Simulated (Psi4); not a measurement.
## Single-point calculation, with input and output: CH3AlO

The run: single-point calculation of CH3AlO (Al(CO)H3). Method and program: HF/STO-3G, RHF (Psi4 1.11).

The geometry comes from this level: GFN2-xTB.

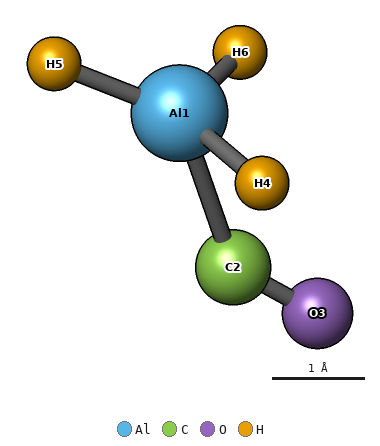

Fig. 1: The input geometry (ball-and-stick view, seen at a tilt; atoms are numbered from 1 in the order of the input). Sticks mark near contacts.

### Input (job.py)
```python
import psi4

psi4.set_memory('1600 MB')
psi4.set_num_threads(1)
psi4.set_output_file('output.dat', False)

geom = psi4.geometry("""
0 1
Al    -0.37701926    -0.02364047    -1.44690660
C      0.33788303     0.85880493     2.34293914
O      1.10101113    -0.00640617     4.12975078
H      2.57921160    -0.36621003    -1.30016937
H     -1.47837054     1.48334052    -3.69169337
H     -2.16271596    -1.94590768    -0.03392058
units bohr
symmetry c1
no_reorient
no_com
""")

psi4.set_options({
    'reference': 'rhf',
    'puream': True,
    'e_convergence': 1e-09,
    'd_convergence': 1e-08,
    'scf_type': 'pk',
})

e_tot, wfn = psi4.energy("hf/STO-3G", molecule=geom, return_wfn=True)
psi4.oeprop(wfn, "LOWDIN_CHARGES", "MAYER_INDICES", "MULLIKEN_CHARGES", title="HF")
print(f'total energy {e_tot:.8f} hartree = {e_tot * 27.211386:.5f} eV')
```

Run as:
```bash
python job.py
```

### What the program printed
```
Psi4 1.11 release

   => Loading Basis Set <=

    Name: STO-3G
    Role: ORBITAL
    Keyword: BASIS

         ---------------------------------------------------------
                                   SCF
                              RHF Reference
                        1 Threads,   1525 MiB Core
         ---------------------------------------------------------

  ==> Geometry <==

    Molecular point group: c1
    Full point group: C1

    Geometry (in Bohr), charge = 0, multiplicity = 1:

       Center              X                  Y                   Z               Mass
    ------------   -----------------  -----------------  -----------------  -----------------
         AL          -0.377019260000    -0.023640470000    -1.446906600000    26.981538530000
         C            0.337883030000     0.858804930000     2.342939140000    12.000000000000
         O            1.101011130000    -0.006406170000     4.129750780000    15.994914619570
         H            2.579211600000    -0.366210030000    -1.300169370000     1.007825032230
         H           -1.478370540000     1.483340520000    -3.691693370000     1.007825032230
         H           -2.162715960000    -1.945907680000    -0.033920580000     1.007825032230

  Running in c1 symmetry.

  Rotational constants: A =      2.18669  B =      0.13386  C =      0.13365 [cm^-1]
  Rotational constants: A =  65555.22508  B =   4013.14746  C =   4006.57809 [MHz]
  Nuclear repulsion =   81.517240354628356

  Charge       = 0
  Multiplicity = 1
  Electrons    = 30
  Nalpha       = 15
  Nbeta        = 15

  ==> Algorithm <==

  SCF Algorithm Type is PK.
  DIIS enabled.
  MOM disabled.
  Fractional occupation disabled.
  Guess Type is SAD.
  Energy threshold   = 1.00e-09
  Density threshold  = 1.00e-08
  Integral threshold = 1.00e-12

  ==> Primary Basis <==

  Basis Set: STO-3G
    Blend: STO-3G
    Number of shells: 14
    Number of basis functions: 22
    Number of Cartesian functions: 22
    Spherical Harmonics?: true
    Max angular momentum: 1

  ==> Integral Setup <==

  Using in-core PK algorithm.
   Calculation information:
      Number of atoms:                   6
      Number of AO shells:              14
      Number of primitives:             42
      Number of atomic orbitals:        22
      Number of basis functions:        22

      Integral cutoff                 1.00e-12
      Number of threads:                 1

  Performing in-core PK
  Using 64262 doubles for integral storage.
  We computed 5132 shell quartets total.
  Whereas there are 5565 unique shell quartets.

  ==> DiskJK: Disk-Based J/K Matrices <==

    J tasked:                  Yes
    K tasked:                  Yes
    wK tasked:                  No
    Memory [MiB]:             1144
    Schwarz Cutoff:          1E-12

  Minimum eigenvalue in the overlap matrix is 2.0055272666E-01.
  Reciprocal condition number of the overlap matrix is 1.0315231605E-01.
    Using symmetric orthogonalization.

  ==> Pre-Iterations <==

  SCF Guess: Superposition of Atomic Densities via on-the-fly atomic UHF (no occupation information).

   -------------------------
    Irrep   Nso     Nmo
   -------------------------
     A         22      22
   -------------------------
    Total      22      22
   -------------------------

  ==> Iterations <==

                        Total Energy        Delta E     RMS |[F,P]|

   @RHF iter SAD:  -349.50984691502140   -3.49510e+02   0.00000e+00
   @RHF iter   1:  -351.87905420955872   -2.36921e+00   1.35868e-02 ADIIS/DIIS
   @RHF iter   2:  -351.91563234087710   -3.65781e-02   1.05355e-02 ADIIS/DIIS
   @RHF iter   3:  -351.94144364477853   -2.58113e-02   1.45705e-03 ADIIS/DIIS
   @RHF iter   4:  -351.94235308784636   -9.09443e-04   2.08007e-04 ADIIS/DIIS
   @RHF iter   5:  -351.94238951133065   -3.64235e-05   4.20367e-05 DIIS
   @RHF iter   6:  -351.94239113738359   -1.62605e-06   9.99940e-06 DIIS
   @RHF iter   7:  -351.94239122335881   -8.59752e-08   2.65798e-06 DIIS
   @RHF iter   8:  -351.94239123113374   -7.77493e-09   4.92488e-07 DIIS
   @RHF iter   9:  -351.94239123132706   -1.93324e-10   1.22813e-07 DIIS
   @RHF iter  10:  -351.94239123133462   -7.56017e-12   1.98241e-08 DIIS
   @RHF iter  11:  -351.94239123133519   -5.68434e-13   6.25498e-09 DIIS
  Energy and wave function converged.

  ==> Post-Iterations <==

    Orbital Energies [Eh]
    ---------------------

    Doubly Occupied:

       1A    -57.773289     2A    -20.495532     3A    -11.174397
       4A     -4.697301     5A     -2.926307     6A     -2.925813
       7A     -2.924898     8A     -1.512156     9A     -0.760309
      10A     -0.624964    11A     -0.605881    12A     -0.583464
      13A     -0.432706    14A     -0.329029    15A     -0.314323

    Virtual:

      16A      0.230950    17A      0.255328    18A      0.434795
      19A      0.506844    20A      0.695485    21A      0.781031
      22A      1.011814

    Final Occupation by Irrep:
              A
    DOCC [    15 ]
    NA   [    15 ]
    NB   [    15 ]

  @RHF Final Energy:  -351.94239123133519

   => Energetics <=

    Nuclear Repulsion Energy =             81.5172403546283562
    One-Electron Energy =                -650.7585242290480210
    Two-Electron Energy =                 217.2988926430844572
    Total Energy =                       -351.9423912313351934

Computation Completed

Properties will be evaluated at   0.000000,   0.000000,   0.000000 [a0]

Properties computed using the SCF density matrix

 Multipole Moments:

 ------------------------------------------------------------------------------------
     Multipole            Electronic (a.u.)      Nuclear  (a.u.)        Total (a.u.)
 ------------------------------------------------------------------------------------

 L = 1.  Multiply by 2.5417464519 to convert [e a0] to [Debye]
 Dipole X            :         -4.8330775            4.8722619            0.0391845
 Dipole Y            :         -3.5584693            3.9654769            0.4070076
 Dipole Z            :        -22.6043255           23.2600720            0.6557465
 Magnitude           :                                                    0.7727833

 ------------------------------------------------------------------------------------

	total time  =          1 seconds =       0.02 minutes

Properties will be evaluated at   0.000000,   0.000000,   0.000000 [a0]

Properties computed using the HF density matrix

  Mulliken Charges: (a.u.)
   Center  Symbol    Alpha    Beta     Spin     Total
       1    AL     6.08129  6.08129  0.00000  0.83743
       2     C     2.89561  2.89561  0.00000  0.20879
       3     O     4.07281  4.07281  0.00000 -0.14561
       4     H     0.65479  0.65479  0.00000 -0.30959
       5     H     0.64069  0.64069  0.00000 -0.28138
       6     H     0.65482  0.65482  0.00000 -0.30964

   Total alpha = 15.00000, Total beta = 15.00000, Total charge = -0.00000

  Lowdin Charges: (a.u.)
   Center  Symbol    Alpha    Beta     Spin     Total
       1    AL     6.15094  6.15094  0.00000  0.69812
       2     C     2.94352  2.94352  0.00000  0.11296
       3     O     3.99566  3.99566  0.00000  0.00869
       4     H     0.64140  0.64140  0.00000 -0.28279
       5     H     0.62707  0.62707  0.00000 -0.25413
       6     H     0.64142  0.64142  0.00000 -0.28284

  Total alpha = 15.00000, Total beta = 15.00000, Total charge = -0.00000

  Mayer Bond Indices:

  Irrep: 1 Size: 6 x 6

                 1                   2                   3                   4                   5

    1     0.00000000000000     0.26896799675993     0.01258325926792     0.82390147535431     0.88409826225186
    2     0.26896799675993     0.00000000000000     2.50874500956783     0.03719414611453     0.00330712416610
    3     0.01258325926792     2.50874500956783     0.00000000000000     0.01711301417822     0.00311020320781
    4     0.82390147535431     0.03719414611453     0.01711301417822     0.00000000000000     0.01516013130281
    5     0.88409826225186     0.00330712416610     0.00311020320781     0.01516013130281     0.00000000000000
    6     0.82363330125016     0.03737288100877     0.01717606079689     0.01078726628813     0.01515103021148

                 6

    1     0.82363330125016
    2     0.03737288100877
    3     0.01717606079689
    4     0.01078726628813
    5     0.01515103021148
    6     0.00000000000000

  Atomic Valences:

 #  #
 Irrep: 1
      1:    2.813184294884168
      2:    2.855587157617152
      3:    2.558727547018675
      4:    0.904156033237995
      5:    0.920826751140070
      6:    0.904120539555427
```

### Standard output
```
total energy -351.94239123 hartree = -9576.84026 eV
```

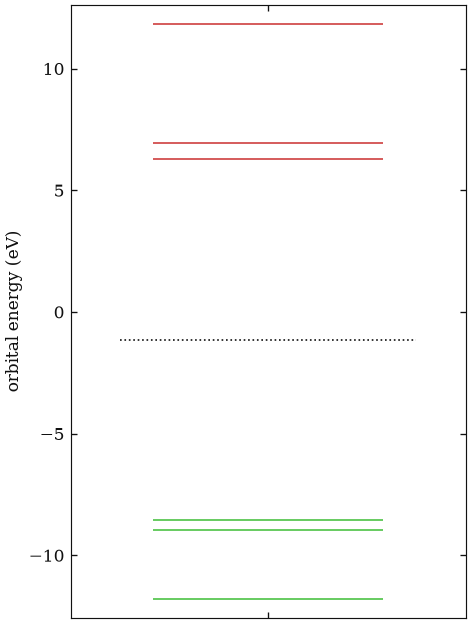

Fig. 2: Orbital energies near the frontier; the dotted line parts filled from empty levels, and levels within 0.02 eV of each other stand side by side. Highest filled −8.55 eV, lowest empty 6.28 eV, 14.83 eV apart.

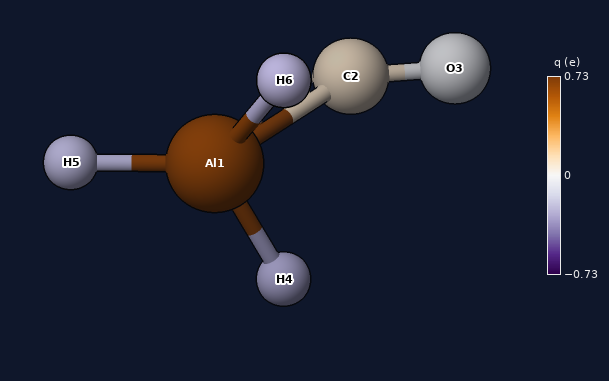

Fig. 3: Löwdin charges, as the colour of each atom (ball-and-stick view, seen at an oblique angle; atoms are numbered from 1 in the order of the input). By element: Al +0.70, C +0.11, O +0.01 and H −0.28 to −0.25 e.

### Key numbers

```csv
quantity,value
outcome,converged
total energy,−351.942391 hartree
basis functions,22
HOMO,−8.55 eV
LUMO,6.28 eV
dipole moment,1.96 D
hardware,"1 thread of Intel Xeon (Granite Rapids), 64 GiB of memory available, shared host"
wall time,1.4 s
peak memory,0.18 GiB
```
